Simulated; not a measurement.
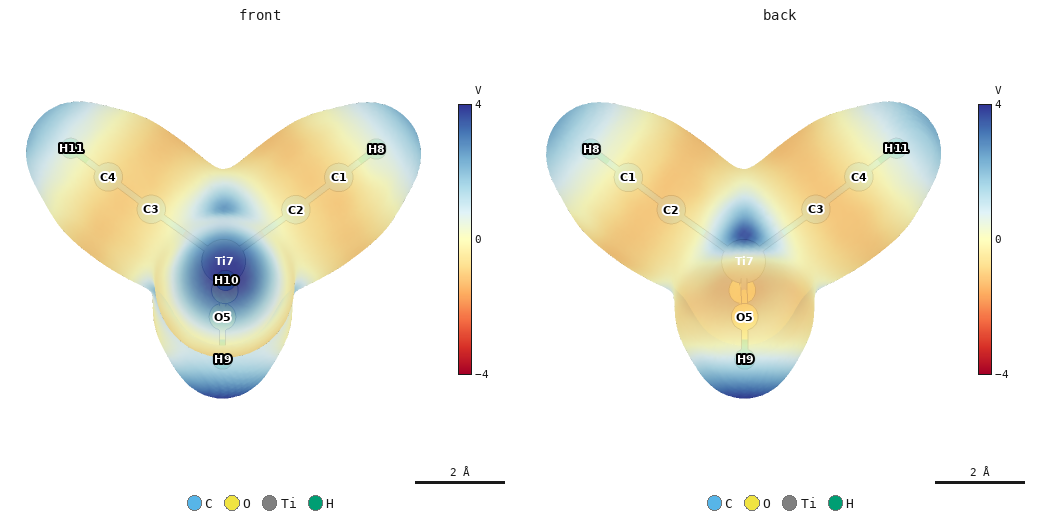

The picture shows: C4H4O2Ti. The electrostatic potential painted on the density surface at 0.004 e/bohr³, seen from the front and from behind; red is negative and blue positive.

Geometry: PBE0-D4/def2-SVP.

Theory: isolated molecule in a Gaussian basis; Kohn-Sham density functional theory, functional PBE0.

```xyz
11

C     1.0903   -2.6719    0.8121
C     0.7220   -1.5071    0.7088
C    -0.8899    0.5547   -1.2760
C    -1.4780    0.6129   -2.3502
O    -0.9780    0.8487    1.8187
O     1.4997    1.4418    0.4225
Ti    0.0918    0.4118    0.4961
H     1.4079   -3.6971    0.8995
H    -0.9866    1.5122    2.5156
H     2.3145    1.6179   -0.0561
H    -1.9969    0.6573   -3.2927
```

**Which sites attract a positive test charge, and which a negative one?**

A positive charge is drawn to the negative regions and a negative charge to the positive ones. The most negative region (about −1.2 V, or −28 kcal/mol for a unit charge) lies over C2, C3, C4 and O5, the most positive (about +3.9 V, or +90 kcal/mol for a unit charge) over H9 and H10.

Time and hardware: the run behind this (11 atoms in its input) took 11 s of wall time on 2 threads of Arm Neoverse V2. The command was `dft run input.yaml --threads 2 --pin off --max-ram 6090MiB --events-out events.jsonl --progress --plain --runs-dir runs`. The host was shared, so the time is rough. The program was a development build.
